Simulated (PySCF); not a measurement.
## Atomic calculation, with input and output: Ru⁻

Ru⁻, configuration 1s2 2s2 2p6 3s2 3p6 3d10 4s2 4p6 4d7 5s2, multiplicity 4. Computed at this level: unrestricted BLYP, def2-QZVPPD with ECP28, scalar-relativistic core potential (PySCF).

## The input
```python
from pyscf import gto, scf, dft, mp, cc
mol = gto.M(atom="Ru 0 0 0", charge=-1, spin=3, symmetry="D2h",
            basis="def2-QZVPPD",
            ecp="def2-QZVPPD")
mf = dft.UKS(mol, xc="BLYP")
mf.irrep_nelec = {'Ag': (4, 3), 'B1g': (1, 1), 'B2g': (1, 0), 'B3g': (1, 0), 'B1u': (1, 1), 'B2u': (1, 1), 'B3u': (1, 1)}
mf.kernel()
```

The script is an equivalent of what the driver set up; the driver started from orbitals of its own, so the log can be shorter than this script's would be, and it computed the properties (radii, ⟨L²⟩, response) afterwards. It held the occupations shell by shell, which the script's counts by irreducible representation don't always enforce.

Hardware: 1 CPU thread, shared host.

## Log (extracts)
```
damping factor = 0
level_shift factor = 0
DIIS = <class 'pyscf.scf.diis.CDIIS'>
diis_start_cycle = 1
diis_space = 10
diis_damp = 0
SCF conv_tol = 1e-09
SCF conv_tol_grad = None
number electrons alpha = 10  beta = 7
XC functionals = BLYP
    A. D. Becke.,  Phys. Rev. A 38, 3098 (1988)
    C. Lee, W. Yang, and R. G. Parr.,  Phys. Rev. B 37, 785 (1988)
    B. Miehlich, A. Savin, H. Stoll, and H. Preuss.,  Chem. Phys. Lett. 157, 200 (1989)
cycle= 1 E= -94.8152908864722  delta_E= -0.0192  |g|= 0.0898  |ddm|= 1.24
cycle= 2 E= -94.8074146086209  delta_E= 0.00788  |g|= 0.164  |ddm|= 0.187
cycle= 3 E= -94.8182526154121  delta_E= -0.0108  |g|= 0.0072  |ddm|= 0.226
cycle= 4 E= -94.8182998012426  delta_E= -4.72e-05  |g|= 0.00239  |ddm|= 0.0488
cycle= 5 E= -94.8183029787976  delta_E= -3.18e-06  |g|= 4.51e-05  |ddm|= 0.00484
cycle= 6 E= -94.8183029818066  delta_E= -3.01e-09  |g|= 1.95e-06  |ddm|= 0.000405
cycle= 7 E= -94.8183029818081  delta_E= -1.51e-12  |g|= 1.17e-07  |ddm|= 6.12e-06
converged SCF energy = -94.8183029818081  <S^2> = 3.7632115  2S+1 = 4.0066003
```

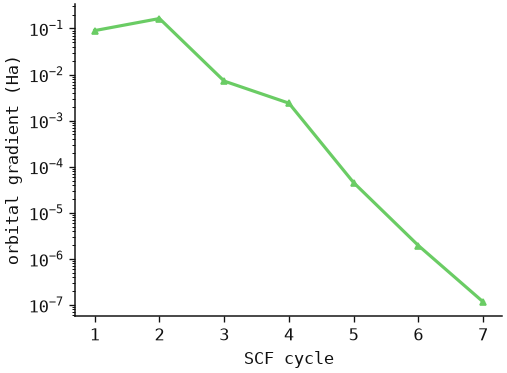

Fig. 1: Convergence: orbital gradient against the SCF cycle. The residual falls almost steadily, with no more than small rises or pauses. It goes from 0.090 to 1.2×10⁻⁷ in 7 steps.

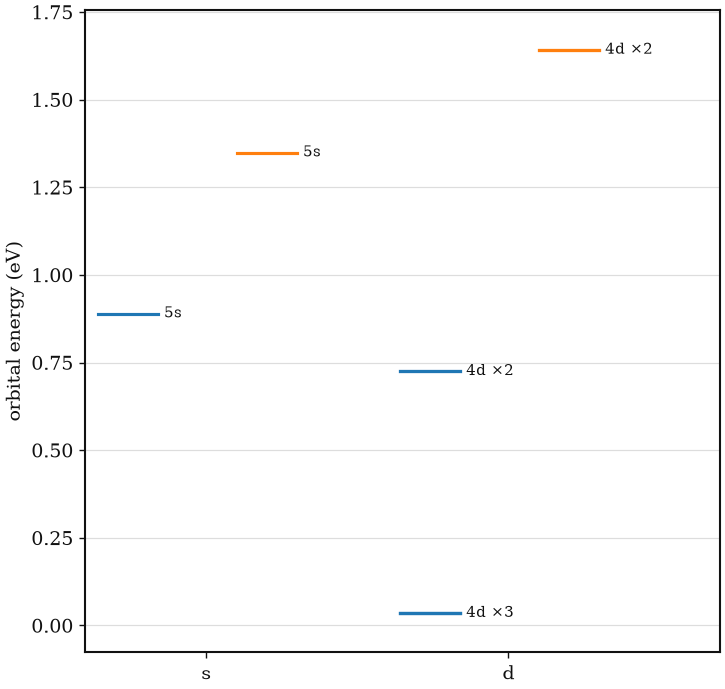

Fig. 2: Orbital energies of the mean field, from the top down to 0.0353 eV, by angular momentum, α spin at the left of each column and β at the right; ×n counts the orbitals under one label. The highest filled orbital is 4d β at 1.64 eV, the lowest empty one d β at 2.44 eV. A filled level above zero isn't a property of the atom (see the remarks).

## Key numbers

| quantity | value |
| --- | --- |
| outcome | converged; a filled orbital lies above zero |
| total energy (valence electrons, under a core potential) | −94.818303 hartree |
| ⟨S²⟩ | 3.763 |
| ⟨L²⟩ | 12.02 |
| SCF iterations | 7 |
| CPU time | 1.5 s (integrals apart) |

## Notes

The highest filled orbital (4d, 1.64 eV) lies above zero. That is common for anions, where the functional's self-interaction leaves the outer electrons unbound; only the finite basis holds them, so such levels depend on it.
